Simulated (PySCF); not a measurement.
# C$_{3}$H$_{8}$O$_{2}$SSi: what the fields show

```xyz
15

C    -2.3346    0.0627   -0.8532
C    -1.5059    0.1330    0.3857
S    -2.1333    0.2765    1.8805
O    -0.2018    0.0485    0.1443
C     0.6985    0.0736    1.2353
O     1.9699   -0.0405    0.7771
Si    2.4108   -0.1942   -0.7931
H    -3.3111    0.5016   -0.6718
H    -2.4702   -0.9820   -1.1349
H    -1.8297    0.5702   -1.6722
H     0.5705    1.0209    1.7854
H     0.4597   -0.7582    1.9189
H     3.8446   -0.2776   -0.5727
H     1.9967    0.9710   -1.5760
H     1.8316   -1.3976   -1.3921
```

Geometry: GFN2-xTB.

The calculation used PBE0/pcSseg-1, SCF density, gas phase, non-relativistic (PySCF 2.14.0).

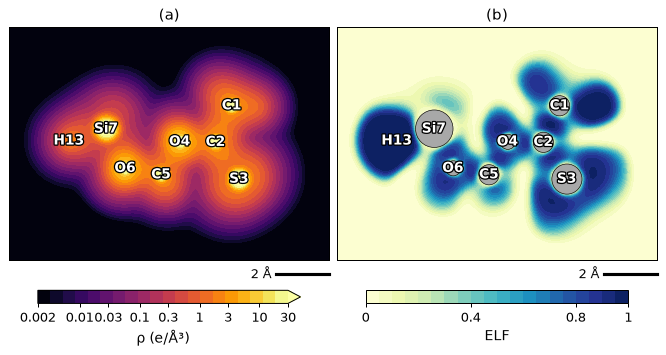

Figure 1. (a) total electron density; (b) ELF on the plane of atoms C1, C2 and O4. Grey discs cover the atomic cores in the ELF map.

Interpret the plot.

- Atoms in the plane: C, S, O, Si and H.
- C–O (1.33 Å): ρ at the midpoint is about 2.5 e/Å³; the ELF peaks at about 0.90 between the atoms: a polar covalent bond.
- C–C (1.49 Å): the density is about 1.8 e/Å³ at the midpoint; the ELF peaks at about 0.95 between the atoms, as expected for localised, covalent bonding.
- C–S (1.63 Å): the density is about 1.6 e/Å³ at the midpoint; the ELF peaks at about 0.90 between the atoms: a covalent bond.
- Si–O (1.64 Å): ρ is about 1.1 e/Å³ halfway; the ELF peaks at about 0.90 between the atoms; a shared but strongly polarised pair.
- C–O (1.41 Å): ρ is about 2 e/Å³ halfway, with its minimum of 1.7 e/Å³ about 0.5 Å from C; the ELF peaks at about 0.90 between the atoms, as expected for a polar covalent bond.
- The ELF also peaks beside S3, O6 and O4, away from the bonds: lone-pair regions.

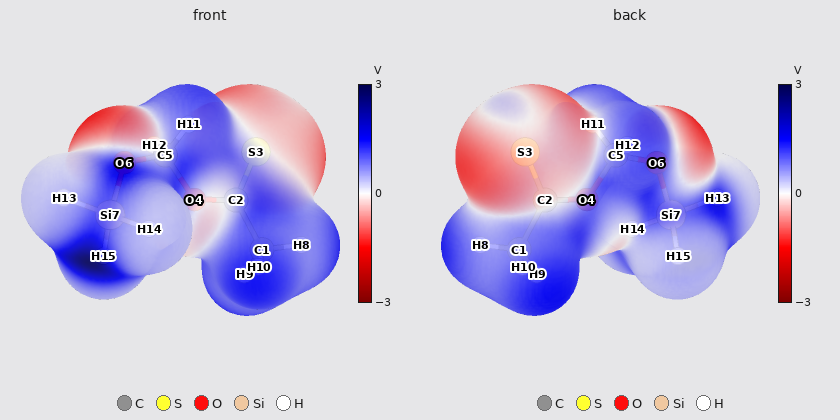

Figure 2. The molecular electrostatic potential painted on the density surface at 0.004 e/bohr³, seen from the front and from behind; red is negative and blue positive.

Describe the electrostatic potential map.

The most negative region (about −1.3 V, or −30 kcal/mol for a unit charge) lies over O6, the most positive (about +2.5 V, or +58 kcal/mol for a unit charge) over Si7. O6 is a likely acceptor of a hydrogen bond.

How polar is the molecule by this calculation?

Its dipole moment is 2.29 D.

Run time: the PBE0/pcSseg-1 NMR shielding run behind this (15 atoms in its input) took 33 s on one thread (processor not recorded).
